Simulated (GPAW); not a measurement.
## Near-edge structure at the Te K edge of zinc-blende (ZnTe)₁₋ₓ(CdTe)ₓ at x = 1

Aim: the Te K edge in zinc-blende (ZnTe)₁₋ₓ(CdTe)ₓ at x = 1, one member of a composition series.

Method: X-ray absorption from dipole matrix elements to empty bands, plane-wave PAW PBE, in GPAW 26.7.0.

## (1) The structure

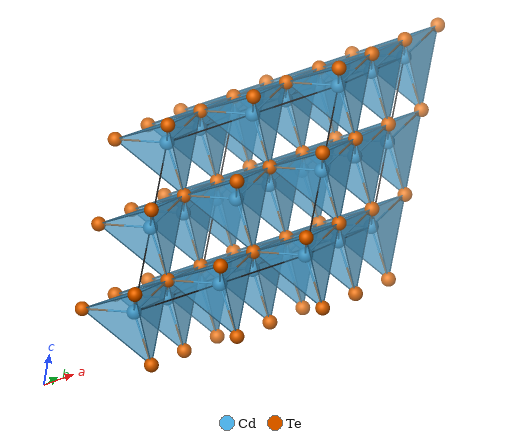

The cell as given, slightly off an axis (cadmium blue, tellurium orange). Some periodic images of atoms are drawn too.

Structure file:

```xyz
16
Lattice="0.0000 6.4810 6.4810 6.4810 0.0000 6.4810 6.4810 6.4810 0.0000" Properties=species:S:1:pos:R:3 pbc="T T T"
Cd    0.0000    0.0000    0.0000
Te    1.6202    1.6202    1.6202
Cd    3.2405    3.2405    0.0000
Te    4.8607    4.8607    1.6202
Cd    3.2405    0.0000    3.2405
Te    4.8608    1.6202    4.8607
Cd    6.4810    3.2405    3.2405
Te    8.1013    4.8607    4.8607
Cd    0.0000    3.2405    3.2405
Te    1.6202    4.8608    4.8608
Cd    3.2405    6.4810    3.2405
Te    4.8607    8.1013    4.8608
Cd    3.2405    3.2405    6.4810
Te    4.8608    4.8608    8.1013
Cd    6.4810    6.4810    6.4810
Te    8.1013    8.1013    8.1013
```

## (2) Ground state of the crystal

The ground state comes first: it tells whether the system has a gap, which decides how the excited electron is treated.

scf.py reads:

```python
import numpy as np
from ase import Atoms
from ase.parallel import parprint, paropen
from gpaw import GPAW, PW, FermiDirac, Mixer, MixerDif, setup_paths
from gpaw.test import gen
setup_paths.insert(0, '.')
gen('Te', name='nch1s', xcname='PBE', corehole=(1, 0, 0), write_xml=True)
from gpaw.mpi import world
world.barrier()

atoms = Atoms('CdTeCdTeCdTeCdTeCdTeCdTeCdTeCdTe',
    cell=[[0, 6.481, 6.481],
     [6.481, 0, 6.481],
     [6.481, 6.481, 0]],
    scaled_positions=[[0, 0, 0],
     [0.125, 0.125, 0.125],
     [0, 0, 0.5],
     [0.125, 0.125, 0.625],
     [0, 0.5, 0],
     [0.125, 0.625, 0.125],
     [0, 0.5, 0.5],
     [0.125, 0.625, 0.625],
     [0.5, 0, 0],
     [0.625, 0.125, 0.125],
     [0.5, 0, 0.5],
     [0.625, 0.125, 0.625],
     [0.5, 0.5, 0],
     [0.625, 0.625, 0.125],
     [0.5, 0.5, 0.5],
     [0.625, 0.625, 0.625]],
    pbc=True)
atoms.calc = calc = GPAW(legacy_gpaw=True, mode=PW(400, force_complex_dtype=True), xc='PBE', setups={1: 'nch1s'},
    kpts={'size': (4, 4, 4), 'gamma': True}, occupations=FermiDirac(0.05),
    charge=0, mixer=Mixer(0.1, 5, 50), maxiter=150,
    convergence={'density': 0.0001, 'eigenstates': 1e-6}, txt='scf.txt')
energy = atoms.get_potential_energy() + calc.get_reference_energy()
ef = calc.get_fermi_level()
out = dict(energy=energy, fermi=ef, forces=atoms.get_forces().tolist())
parprint(f'all-electron energy {energy:.4f} eV, Fermi level {ef:.4f} eV')
ev = np.array([[calc.get_eigenvalues(k, s) for k in range(len(calc.get_ibz_k_points()))] for s in range(calc.get_number_of_spins())])
out['homo'], out['lumo'], out['counts'] = ev[ev < ef].max(), ev[ev > ef].min(), sorted(set((ev < ef).sum((0, 2)).tolist()))
out['filled'] = (ev[:, 0] < ef).sum(1).tolist()
import json
with paropen('out.json', 'w') as f:
    json.dump(out, f)
```

The run is started by

```sh
OMP_NUM_THREADS=1 mpirun -n 4 gpaw python scf.py
```

Numbers of over 12 decimals in the logs are rounded to 6 here.

Log:

```text
Input parameters:
  convergence: {density: 0.0001,
                eigenstates: 1e-06}
  kpts: {gamma: True,
         size: (4, 4, 4)}
  maxiter: 150
  mixer: {backend: pulay,
          beta: 0.1,
          method: separate,
          nmaxold: 5,
          weight: 50}
  mode: {ecut: 400.0,
         force_complex_dtype: True,
         name: pw}
  occupations: {fixmagmom: False,
                name: fermi-dirac,
                width: 0.05}
  setups: {1: nch1s}
  xc: PBE

Initialize ...

[... PAW data sets ...]

Reference energy: -2695710.415646  # eV

Spin-paired calculation

[... convergence settings ...]
Symmetries present (total): 6
  [... symmetry matrices ...]

64 k-points: 4 x 4 x 4 Monkhorst-Pack grid + [1/8,1/8,1/8]
13 k-points in the irreducible part of the Brillouin zone
       k-points in crystal coordinates                weights
   0:     0.00000000    0.00000000    0.00000000          1/64
   1:     0.25000000    0.00000000   -0.25000000          6/64
   2:     0.25000000    0.00000000    0.00000000          6/64
   3:     0.25000000    0.25000000   -0.25000000          6/64
   4:     0.25000000    0.25000000    0.00000000          6/64
   5:     0.25000000    0.25000000    0.25000000          2/64
   6:     0.50000000    0.00000000    0.00000000          3/64
   7:     0.50000000    0.25000000   -0.25000000          6/64
   8:     0.50000000    0.25000000    0.00000000         12/64
   9:     0.50000000    0.25000000    0.25000000          6/64
          ...
  12:     0.50000000    0.50000000    0.50000000          1/64

Wave functions: Plane wave expansion
  Cutoff energy: 400.000 eV
  Number of coefficients (min, max): 9841, 9922
  Pulay-stress correction: 0.000000 eV/Ang^3 (de/decut=0.000000)
  Using FFTW library
  Wavefunction extrapolation:
    Improved wavefunction reuse through dual PAW basis

Occupation numbers: Fermi-Dirac:
  width: 0.0500  # eV

Eigensolver
   Davidson(niter=2)

Densities:
  Coarse grid: 45*45*45 grid
  Fine grid: 90*90*90 grid
  Total Charge: 0.000000

Density mixing:
  Method: separate
  Backend: pulay
  Linear mixing parameter: 0.1
  old densities: 5
  Width of damping distribution: 1.1
  Damping of long wavelength oscillations: 50

[... Hamiltonian set-up ...]
Number of atoms: 16
Number of atomic orbitals: 104
Number of bands in calculation: 91
Number of valence electrons: 144
Bands to converge: occupied

... initialized

Initializing position-dependent things.

Density initialized from atomic densities
Creating initial wave functions:
  91 bands from LCAO basis set

                                Te

                      Te
                           Cd
                 Cd     Te

              Te              Te
                   CTe
         Cd              Cd

               Cd     Te
            Te
                 Cd

       Cd

Atomic positions and initial magnetic moments

Positions:
   0 Cd     0.000000    0.000000    0.000000    ( 0.0000,  0.0000,  0.0000)
   1 Te     1.620250    1.620250    1.620250    ( 0.0000,  0.0000,  0.0000)
   2 Cd     3.240500    3.240500    0.000000    ( 0.0000,  0.0000,  0.0000)
   3 Te     4.860750    4.860750    1.620250    ( 0.0000,  0.0000,  0.0000)
   4 Cd     3.240500    0.000000    3.240500    ( 0.0000,  0.0000,  0.0000)
   5 Te     4.860750    1.620250    4.860750    ( 0.0000,  0.0000,  0.0000)
   6 Cd     6.481000    3.240500    3.240500    ( 0.0000,  0.0000,  0.0000)
[...]
13 Te     4.860750    4.860750    8.101250    ( 0.0000,  0.0000,  0.0000)
  14 Cd     6.481000    6.481000    6.481000    ( 0.0000,  0.0000,  0.0000)
  15 Te     8.101250    8.101250    8.101250    ( 0.0000,  0.0000,  0.0000)

Unit cell:
           periodic     x           y           z      points  spacing
  1. axis:    yes    0.000000    6.481000    6.481000    45     0.1663
  2. axis:    yes    6.481000    0.000000    6.481000    45     0.1663
  3. axis:    yes    6.481000    6.481000    0.000000    45     0.1663

  Lengths:   9.165518   9.165518   9.165518
  Angles:   60.000000  60.000000  60.000000

Effective grid spacing dv^(1/3) = 0.1815

iter:   1   -41.250413
iter:   2   -40.580342   -1.98  -1.26
iter:   3   -39.564662   -1.50  -1.33
iter:   4   -39.548952   -3.40  -1.64
iter:   5   -39.737654   -2.26  -1.67
iter:   6   -39.536484   -2.61  -2.15
iter:   7   -39.540481   -2.93  -2.65
iter:   8   -39.530121c  -4.02  -2.77
iter:   9   -39.529964c  -5.34  -3.26
iter:  10   -39.529908c  -5.04  -3.28
iter:  11   -39.529898c  -6.56c -3.78
iter:  12   -39.529897c  -7.12c -4.55c

Converged after 12 iterations.

Dipole moment: (-36.042479, -36.042479, -36.042479) |e|*Ang

Energy contributions relative to reference atoms: (reference = -2695710.415646)

Kinetic:       +161.677329
Potential:     -148.379403
External:        +0.000000
XC:             -55.737141
Entropy (-ST):   -0.000028
Local:           +2.909332
SIC:             +0.000000
--------------------------
Free energy:    -39.529911
Extrapolated:   -39.529897

Showing only first 2 kpts
 Kpt  Band  Eigenvalues  Occupancy
  0    70      3.73519    1.99955
  0    71      3.73519    1.99955
  0    72      4.50133    0.00195
  0    73      5.55028    0.00000

  1    70      2.95503    2.00000
  1    71      3.54482    1.99999
  1    72      6.01437    0.00000
  1    73      6.30955    0.00000

Fermi level: 4.15460

Gap: 0.766 eV
Transition (v -> c):
  (s=0, k=0, n=71, [0.00, 0.00, 0.00]) -> (s=0, k=0, n=72, [0.00, 0.00, 0.00])
No difference between direct/indirect transitions

Forces in eV/Ang:
  0 Cd    0.00004    0.00004    0.00004
  1 Te   -0.00001   -0.00001   -0.00001
  2 Cd    0.00007    0.00007   -0.00001
  3 Te   -0.00049   -0.00049    0.00009
  4 Cd    0.00007   -0.00001    0.00007
  5 Te   -0.00049    0.00009   -0.00049
  6 Cd    0.00005    0.00004    0.00004
[...]
13 Te   -0.00040   -0.00040    0.00011
 14 Cd   -0.00003   -0.00003   -0.00003
 15 Te    0.00025    0.00025    0.00025
Scalar-relativistic atomic PBE calculation for Te (Tellurium, Z=52)
Core hole in 1s state (1s occupation: 2.0)
750 radial gridpoints.
|------------------------------------------------|
|------------------------------------------------|
[... the atom generator's iteration count ...]

Energy contributions:
-------------------------
Kinetic:    +7108.250787
XC:          -175.472212
Potential: -13723.711045
-------------------------
Total:      -6790.932470

state      eigenvalue         ekin         rmax
-----------------------------------------------
1s^2.0 : -1160.814298  1480.750456        0.018
2s^2.0 :  -178.080016   309.379001        0.101
2p^6.0 :  -160.017845   291.944121        0.081
3s^2.0 :   -35.440441    89.454795        0.293
3p^6.0 :   -29.546334    82.849566        0.286
3d^10.0:   -20.582915    75.521181        0.238
4s^2.0 :    -6.034797    24.833656        0.701
4p^6.0 :    -4.205216    21.277200        0.738
4d^10.0:    -1.530975    15.102676        0.811
5s^2.0 :    -0.554494     3.827682        1.795
5p^4.0 :    -0.218855     2.273928        2.171
-----------------------------------------------
(units: Bohr and Hartree)

Generating PAW setup
Kinetic energy of the core from tauc = 7310.467156876666
Cutoffs:
rc(s)=2.230
rc(p)=2.260
rc(d)=2.340
rc(vbar)=2.160
rc(comp)=2.160
rc(nct)=2.340

Kinetic energy of the core states: 7091.499712
Charge: 0.0
Core electrons: 46.0
Valence electrons: 6.0
Pseudo-core charge: 1.877763
Shape function alpha=2.143
Pseudo-electron charge 8.550409
state    eigenvalue         norm
--------------------------------
5s(2) :    -0.554494     1.250797
*s    :     0.445506
5p(4) :    -0.218855     1.042763
*p    :     0.781145
*d    :     0.000000
--------------------------------

Diagonalizing with gridspacing h=0.050

state   all-electron     PAW
-------------------------------
5s:      -0.554494    -0.557554
5p:      -0.218855    -0.220050
*d:                    0.032254
*f:                    0.070321
-------------------------------
all-electron energy -2695749.9455 eV, Fermi level 4.1546 eV
```

It took 89 s on 4 MPI ranks of Arm Neoverse V2, shared host; peak memory 0.45 GiB; 6 min of CPU time.

The mesh shows a gap of 0.77 eV. The excited electron is kept all the same, so that all members of the series, with or without a gap, are treated alike.

## (3) Cell without a hole, the energy reference

The photon energy needs a difference of total energies, so the cell and mesh of the coming hole run are first run without a hole.

scf.py: that of step 2 with these lines changed.

```diff
@@ -32,3 +32,3 @@
 atoms.calc = calc = GPAW(legacy_gpaw=True, mode=PW(400, force_complex_dtype=True), xc='PBE', setups={1: 'nch1s'},
-    kpts={'size': (4, 4, 4), 'gamma': True}, occupations=FermiDirac(0.05),
+    kpts={'size': (3, 3, 3), 'gamma': True}, occupations=FermiDirac(0.02),
     charge=0, mixer=Mixer(0.1, 5, 50), maxiter=150,
```

Log:

```text
Input parameters:
  convergence: {density: 0.0001,
                eigenstates: 1e-06}
  kpts: {gamma: True,
         size: (3, 3, 3)}
  maxiter: 150
  mixer: {backend: pulay,
          beta: 0.1,
          method: separate,
          nmaxold: 5,
          weight: 50}
  mode: {ecut: 400.0,
         force_complex_dtype: True,
         name: pw}
  occupations: {fixmagmom: False,
                name: fermi-dirac,
[...]
5s(2) :    -0.554494     1.250797
*s    :     0.445506
5p(4) :    -0.218855     1.042763
*p    :     0.781145
*d    :     0.000000
--------------------------------

Diagonalizing with gridspacing h=0.050

state   all-electron     PAW
-------------------------------
5s:      -0.554494    -0.557554
5p:      -0.218855    -0.220050
*d:                    0.032254
*f:                    0.070321
-------------------------------
all-electron energy -2695749.9051 eV, Fermi level 4.1310 eV
[key lines of the parts left out:]
Converged after 12 iterations.
Dipole moment: (-36.023236, -36.023236, -36.023236) |e|*Ang
Free energy:    -39.489468
Fermi level: 4.13099
```

Run time: 39 s. Hardware: 4 MPI ranks; peak memory 0.32 GiB.

Reference energy: -2695749.905 eV with the cores included.

[end of part 1 of 2]

[Banner, clock and machine lines of the logs are left out without a mark of their own.]

[Logs are printed without paths, hosts, clocks, repeated set-up lines and the standing remarks that a program may print on its own settings, such as how far it seeks lower states.]

[Hosts, paths, dates, database ids (printed as entryN), source tags and the programs' standing remarks are cut or masked in the printed files.]

[Lists of maxima count a maximum above −3 eV only where it reaches 4 % of the highest in the window and stands out from its surroundings by 2 % of it (1.5 % where it reaches 55 %); shoulders and weaker maxima are passed over, and of the rest the first, up to two pre-edge ones and the few strongest are named.]
